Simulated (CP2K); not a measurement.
**SiNH5Se+ (SMILES [NH2+][SiH2][SeH]), step by step**

We compute a geometry optimisation (GFN2-xTB), then a structure relaxation, then a band of images between two shapes (GFN2-xTB) of SiNH5Se+. 

The results are computed with CP2K 2026.2.

4 further runs of the same task are left out: 3 that didn't finish, 1 set aside as unsound or not needed.

### Step 1. The system as given

SiNH5Se+ has 8 atoms, charge +1, and is taken as a doublet. SMILES: `[NH2+][SiH2][SeH]`. The shape comes from GFN2-xTB, which is rough for such elements, and wasn't checked as a minimum. This is one conformer, not always the lowest. The run starts from this shape.

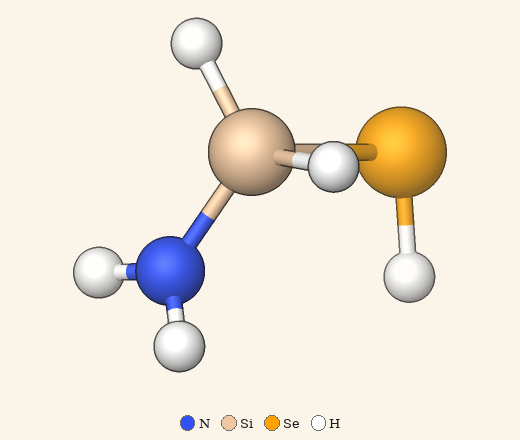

The structure, seen from a chosen angle (nitrogen blue, silicon light orange, selenium orange, hydrogen white).

### Step 2. A geometry optimisation at GFN2-xTB (run 1)

mol.inp reads:

```
&FORCE_EVAL
    METHOD QUICKSTEP
    &DFT
        CHARGE 1
        MULTIPLICITY 2
        UKS T
        ! Quickstep
        &QS
            METHOD XTB
            EPS_DEFAULT 1.0E-10
            &XTB
                GFN_TYPE TBLITE
                &TBLITE
                    METHOD GFN2
                &END TBLITE
                CHECK_ATOMIC_CHARGES F
            &END XTB
        &END QS
        ! no periodic images
        &POISSON
            PERIODIC NONE
            POISSON_SOLVER ANALYTIC
        &END POISSON
        ! self-consistent field
        &SCF
            SCF_GUESS ATOMIC
            EPS_SCF 1.0E-07
            MAX_SCF 150
            ADDED_MOS 2
            &DIAGONALIZATION
                ALGORITHM STANDARD
            &END DIAGONALIZATION
            &MIXING
                METHOD DIRECT_P_MIXING
                ALPHA 0.4
            &END MIXING
            &SMEAR ON
                METHOD FERMI_DIRAC
                ELECTRONIC_TEMPERATURE [K] 300
            &END SMEAR
        &END SCF
        ! extra output
        &PRINT
            &MOMENTS
                PERIODIC F
                REFERENCE COM
                MAX_MOMENT 1
            &END MOMENTS
            &MULLIKEN OFF
            &END MULLIKEN
            &HIRSHFELD OFF
            &END HIRSHFELD
        &END PRINT
    &END DFT
    &SUBSYS
        &CELL
            ABC [angstrom] 13.5 13.5 13.1
            PERIODIC NONE
        &END CELL
        &COORD
            UNIT bohr
            N     -1.6558914     0.6746889    -1.4974946
            Si     1.0598907     1.2165301     0.0929556
            Se     2.1647947    -3.1166686     2.1393778
            H     -1.7362804     0.0323710    -3.2958524
            H     -3.3892994     1.1807576    -0.8735448
            H      0.6674324     2.6176297     2.4196242
            H      3.2990083     1.3758718    -1.4837752
            H     -0.4096737    -3.9811616     2.4987282
        &END COORD
        &TOPOLOGY
            &CENTER_COORDINATES
            &END CENTER_COORDINATES
        &END TOPOLOGY
    &END SUBSYS
&END FORCE_EVAL

&MOTION
    &GEO_OPT
        OPTIMIZER LBFGS
        MAX_ITER 100
        MAX_FORCE 4.5E-04
        RMS_FORCE 3.0E-04
    &END GEO_OPT
    ! extra output
    &PRINT
        &TRAJECTORY
            &EACH
                GEO_OPT 1
            &END EACH
        &END TRAJECTORY
        &FORCES ON
            &EACH
                GEO_OPT 1
            &END EACH
        &END FORCES
        &RESTART OFF
        &END RESTART
        &RESTART_HISTORY OFF
        &END RESTART_HISTORY
    &END PRINT
&END MOTION

&GLOBAL
    PROJECT_NAME mol
    RUN_TYPE GEO_OPT
    PRINT_LEVEL LOW
&END GLOBAL
```

On the command line:

```sh
$ OMP_NUM_THREADS=1 cp2k.psmp -i mol.inp -o mol.out
```

What it wrote:

```text
CP2K| version string:                                       CP2K version 2026.2
[...]
 GLOBAL| Method name                                                        CP2K
[...]
 GLOBAL| Run type                                                        GEO_OPT
[...]
                             - Atoms:                                          8
[...]
                             - Spherical basis functions:                     27
[...]
 Number of electrons:                                                         10
[...]
  *** SCF run converged in    29 steps ***
[...]
 ENERGY| Total FORCE_EVAL ( QS ) energy [hartree]             -9.943358198002400
[...]
 OPT| Step number                                                              1
[...]
 OPT| Total energy [hartree]                                       -9.9433816050
[...]
 OPT| Step number                                                              6
[...]
 OPT| Total energy [hartree]                                       -9.9434491589
[...]
 OPT| Step number                                                              7
[...]
 OPT| Total energy [hartree]                                       -9.9434508839
[...]
 ***                    GEOMETRY OPTIMIZATION COMPLETED                      ***
[...]
  *** SCF run converged in     3 steps ***
[...]
  Fermi energy:                                                -0.56386682140627
[...]
 TB_DIPOLE| Moment [Debye]         -2.91383854       3.65735275      -2.39470429
 TB_DIPOLE| Derivative [a.u.]       0.00000000       0.00000000       0.00000000
 ENERGY| Total FORCE_EVAL ( QS ) energy [hartree]             -9.943450883854570
[...]
```

Run time: 1.4 s. Hardware: 1 thread of Intel Xeon Platinum 8488C (Sapphire Rapids), shared host; peak memory 0.19 GiB.

Steps, from the record of the run:

| step | energy from the first frame kept (eV) | largest force (eV/Å) |
| --- | --- | --- |
| 1 | 0.0000 | 0.1535 |
| 2 | -0.0006 | 0.1000 |
| 3 | -0.0013 | 0.0506 |
| 4 | -0.0017 | 0.0293 |
| 5 | -0.0018 | 0.0543 |
| 6 | -0.0018 | 0.0248 |
| 7 | -0.0019 | 0.0170 |
| 8 | -0.0019 | 0.0170 |

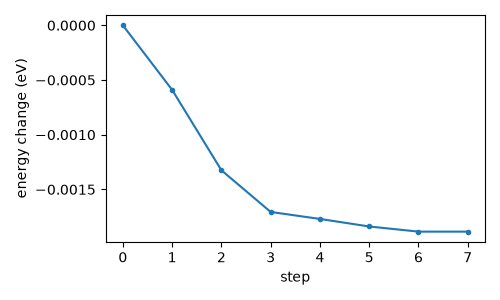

Energy along the run.

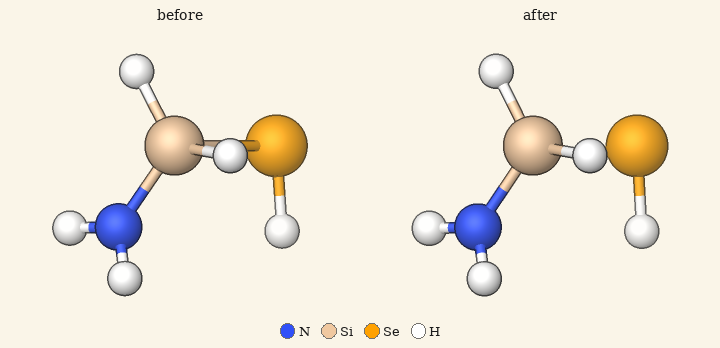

Before and after, at one scale.

After the run. Bond lengths: N1–Si2 1.687 Å, Si2–Se3 2.652 Å, N1–H4 1.011 Å, N1–H5 1.011 Å, Si2–H6 1.452 Å, Si2–H7 1.451 Å, Se3–H8 1.451 Å. Angles: N1–Si2–Se3 103.7°, N1–Si2–H6 113.3°, N1–Si2–H7 115.4°, Se3–Si2–H6 96.3°, Se3–Si2–H7 95.2°, Si2–N1–H4 124.1°, Si2–N1–H5 124.2°, Si2–Se3–H8 96.1°, H6–Si2–H7 125.2°, H4–N1–H5 111.0°.

### Step 3. A structure relaxation at GFN2-xTB (run 2)

qs.inp reads:

```
&GLOBAL
   PROJECT qs
   RUN_TYPE GEO_OPT
   PRINT_LEVEL LOW
&END

&FORCE_EVAL
   METHOD QUICKSTEP
   &DFT
      CHARGE 1
      MULTIPLICITY 2
      UKS T
      &QS
         METHOD XTB
         EPS_DEFAULT 1.0E-10
         &XTB
            GFN_TYPE TBLITE
            &TBLITE
               METHOD GFN2
            &END
            CHECK_ATOMIC_CHARGES F
         &END
      &END
      &POISSON
         PERIODIC NONE
         POISSON_SOLVER ANALYTIC
      &END
      &SCF
         SCF_GUESS ATOMIC
         EPS_SCF 1.0E-07
         MAX_SCF 150
         ADDED_MOS 2
         &DIAGONALIZATION
            ALGORITHM STANDARD
         &END
         &MIXING
            METHOD DIRECT_P_MIXING
            ALPHA 0.4
         &END
         &SMEAR ON
            METHOD FERMI_DIRAC
            ELECTRONIC_TEMPERATURE [K] 300
         &END
      &END
      &PRINT
         &MOMENTS
            PERIODIC F
            REFERENCE COM
            MAX_MOMENT 1
         &END
         &MULLIKEN OFF
         &END
         &HIRSHFELD OFF
         &END
      &END
   &END
   &SUBSYS
      &CELL
         ABC [angstrom] 13.1 13.5 12.8
         PERIODIC NONE
      &END
      &COORD
         UNIT bohr
         N     -1.6558914     0.6746889    -1.4974946
         Si     1.0598907     1.2165301     0.0929556
         Se     2.1647947    -3.1166686     2.1393778
         H     -2.5831120    -0.9966529    -1.4992690
         H     -2.4260228     1.8857596    -2.7585768
         H      0.6674324     2.6176297     2.4196242
         H      3.2990083     1.3758718    -1.4837752
         H     -0.4096737    -3.9811616     2.4987282
      &END
      &TOPOLOGY
         &CENTER_COORDINATES
         &END
      &END
   &END
&END

&MOTION
   &GEO_OPT
      OPTIMIZER LBFGS
      MAX_ITER 100
      MAX_FORCE 4.5E-04
      RMS_FORCE 3.0E-04
   &END
   &PRINT
      &TRAJECTORY
         &EACH
            GEO_OPT 1
         &END
      &END
      &FORCES ON
         &EACH
            GEO_OPT 1
         &END
      &END
      &RESTART OFF
      &END
      &RESTART_HISTORY OFF
      &END
   &END
&END
```

On the command line:

```sh
$ OMP_NUM_THREADS=1 cp2k.psmp qs.inp > qs.out
```

What it wrote:

```text
CP2K| version string:                                       CP2K version 2026.2
[...]
 GLOBAL| Method name                                                        CP2K
[...]
 GLOBAL| Run type                                                        GEO_OPT
[...]
                             - Atoms:                                          8
[...]
                             - Spherical basis functions:                     27
[...]
 Number of electrons:                                                         10
[...]
  *** SCF run converged in    28 steps ***
[...]
 ENERGY| Total FORCE_EVAL ( QS ) energy [hartree]             -9.939503253675726
[...]
 OPT| Step number                                                              1
[...]
 OPT| Total energy [hartree]                                       -9.9396734361
[...]
 OPT| Step number                                                             21
[...]
 OPT| Total energy [hartree]                                       -9.9408296434
[...]
 OPT| Step number                                                             22
[...]
 OPT| Total energy [hartree]                                       -9.9408320939
[...]
 ***                    GEOMETRY OPTIMIZATION COMPLETED                      ***
[...]
  *** SCF run converged in     2 steps ***
[...]
  Fermi energy:                                                -0.57679007001229
[...]
 TB_DIPOLE| Moment [Debye]         -2.64854954       3.08516431      -1.90030329
 TB_DIPOLE| Derivative [a.u.]       0.00000000       0.00000000       0.00000000
 ENERGY| Total FORCE_EVAL ( QS ) energy [hartree]             -9.940832093927284
[...]
```

Run time: 2.2 s. Hardware: 1 thread of Intel Xeon Platinum 8488C (Sapphire Rapids), shared host; peak memory 0.19 GiB.

The path in brief:

| step | energy from the first frame kept (eV) | largest force (eV/Å) |
| --- | --- | --- |
| 1 | 0.0000 | 0.4576 |
| 2 | -0.0044 | 0.3845 |
| 3 | -0.0176 | 0.2344 |
| 4 | -0.0235 | 0.2309 |
| 5 | -0.0250 | 0.1291 |
| 6 | -0.0260 | 0.1336 |
| 7 | -0.0274 | 0.0867 |
| 8 | -0.0280 | 0.2319 |
| 9 | -0.0286 | 0.0489 |
| 10 | -0.0287 | 0.0448 |
| 11 | -0.0291 | 0.0450 |
| 12 | -0.0295 | 0.2192 |
| 13 | -0.0301 | 0.0837 |
| 14 | -0.0304 | 0.0398 |
| 15 | -0.0305 | 0.0364 |
| 16 | -0.0308 | 0.0385 |
| 17 | -0.0309 | 0.0776 |
| 18 | -0.0311 | 0.0263 |
| 19 | -0.0312 | 0.0194 |
| 20 | -0.0313 | 0.0807 |
| 21 | -0.0315 | 0.0402 |
| 22 | -0.0315 | 0.0237 |
| 23 | -0.0315 | 0.0237 |

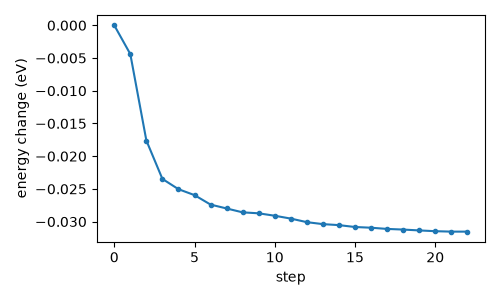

Energy along the run.

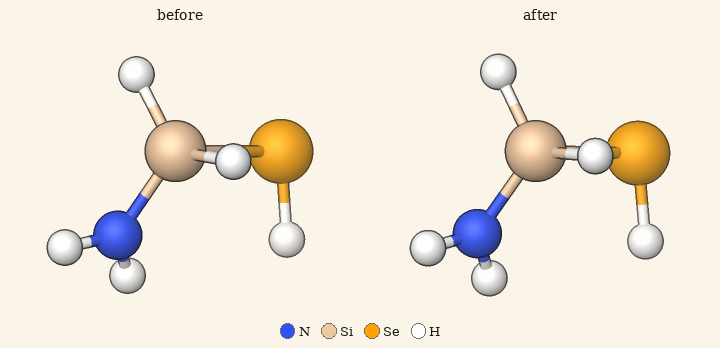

Before and after, at one scale.

After the run. Bond lengths: N1–Si2 1.691 Å, Si2–Se3 2.530 Å, N1–H4 1.009 Å, N1–H5 1.010 Å, Si2–H6 1.462 Å, Si2–H7 1.455 Å, Se3–H8 1.453 Å. Angles: N1–Si2–Se3 101.7°, N1–Si2–H6 119.2°, N1–Si2–H7 115.8°, Se3–Si2–H6 96.7°, Se3–Si2–H7 98.8°, Si2–N1–H4 127.3°, Si2–N1–H5 121.5°, Si2–Se3–H8 98.6°, H6–Si2–H7 117.7°, H4–N1–H5 110.8°.

### Step 4. A band of images between two shapes at GFN2-xTB (band type CI-NEB, end cart set, images 5, spring 0.02 Eh/bohr^2) (run 3)

start.xyz reads:

```xyz
8

N      5.956730     7.470024     5.966775
Si     7.391687     7.777832     6.798070
Se     7.988267     5.442962     7.905490
H      5.913865     7.130854     5.014807
H      5.039403     7.737802     6.297707
H      7.191184     8.497736     8.042702
H      8.585938     7.843212     5.976554
H      6.617611     5.002264     8.085193
```

end.xyz reads:

```xyz
8

N      5.579947     7.387836     5.630998
Si     6.979318     7.746988     6.510690
Se     7.518178     5.507464     7.558094
H      5.014062     6.555108     5.696666
H      5.132310     8.079856     5.046649
H      6.862459     8.496520     7.760149
H      8.192667     7.922477     5.726185
H      6.160900     5.034970     7.773806
```

run.inp reads:

```
&FORCE_EVAL
   METHOD Quickstep
   &DFT
      CHARGE 1
      MULTIPLICITY 2
      UNRESTRICTED_KOHN_SHAM T
      &QS
         METHOD XTB
         EPS_DEFAULT 1.0E-10
         &XTB
            GFN_TYPE TBLITE
            &TBLITE
               METHOD GFN2
            &END
            CHECK_ATOMIC_CHARGES F
         &END
      &END
      &POISSON
         PERIODIC NONE
         POISSON_SOLVER ANALYTIC
      &END
      &SCF
         SCF_GUESS ATOMIC
         EPS_SCF 1.0E-07
         MAX_SCF 150
         ADDED_MOS 2
         &DIAGONALIZATION
            ALGORITHM STANDARD
         &END
         &MIXING
            METHOD DIRECT_P_MIXING
            ALPHA 0.4
         &END
         &SMEAR ON
            METHOD FERMI_DIRAC
            ELECTRONIC_TEMPERATURE [K] 300
         &END
      &END
      &PRINT
         &MULLIKEN OFF
         &END
         &HIRSHFELD OFF
         &END
      &END
   &END
   &SUBSYS
      &CELL
         ABC 13.6 13.5 13.1
         PERIODIC NONE
      &END
      &TOPOLOGY
         COORD_FILE_NAME start.xyz
         COORD_FILE_FORMAT XYZ
      &END
   &END
&END
&MOTION
   &BAND
      BAND_TYPE CI-NEB
      NUMBER_OF_REPLICA 5
      K_SPRING 0.02
      ROTATE_FRAMES T
      ALIGN_FRAMES T
      &CONVERGENCE_CONTROL
         MAX_FORCE 0.001
         RMS_FORCE 0.0007
         MAX_DR 0.005
         RMS_DR 0.003
      &END
      &CI_NEB
         NSTEPS_IT 5
      &END
      &OPTIMIZE_BAND
         OPT_TYPE DIIS
         &DIIS
            MAX_STEPS 60
            N_DIIS 3
            NO_LS T
            STEPSIZE 1.0
            MAX_STEPSIZE 2.0
         &END
      &END
      &REPLICA
         COORD_FILE_NAME start.xyz
      &END
      &REPLICA
         COORD_FILE_NAME end.xyz
      &END
      &PROGRAM_RUN_INFO
         INITIAL_CONFIGURATION_INFO T
      &END
      &CONVERGENCE_INFO ON
      &END
   &END
   &PRINT
      &RESTART OFF
      &END
      &RESTART_HISTORY OFF
      &END
   &END
&END
&GLOBAL
   PROJECT run
   RUN_TYPE BAND
   PRINT_LEVEL LOW
&END
```

On the command line:

```sh
$ OMP_NUM_THREADS=1 cp2k.psmp run.inp > run.out
```

What it wrote:

```text
CP2K| version string:                                       CP2K version 2026.2
 CP2K| Input file name                                                   run.inp

[... 134 lines left out ...]
 NEB| Interpolating Nr. 1 missing Replica; next between Replica Nr. 1 and 2.

 NEB|***************************************************************************
 NEB| Geometry for Replica Nr. 5 in Angstrom
 NEB|          N         5.968347552    7.447321338    5.973982851
 NEB|         Si         7.397525349    7.765719179    6.813263256
 NEB|         Se         7.983536164    5.451955410    7.897690649
[... 4 lines of this table left out ...]
 NEB|          H         6.617058437    5.002623520    8.090009995
 NEB|***************************************************************************
```

Run time: 2.2 s. Hardware: 1 thread of Intel Xeon Platinum 8488C (Sapphire Rapids), shared host; peak memory 0.19 GiB.

The program broke off before the end.

### Step 5. Outcome

| quantity | value |
| --- | --- |
| run 1, GFN2-xTB: total energy at the end | -9.94345 Eh |
| run 2, GFN2-xTB: total energy at the end | -9.94083 Eh |
| run 3, GFN2-xTB | no result (stopped) |

In words: The optimisation (run 1, GFN2-xTB) took 7 steps and changed the energy by -0.003 eV. The optimisation (run 2, GFN2-xTB) took 22 steps and changed the energy by -0.036 eV. 1 of the 3 runs did not end normally.
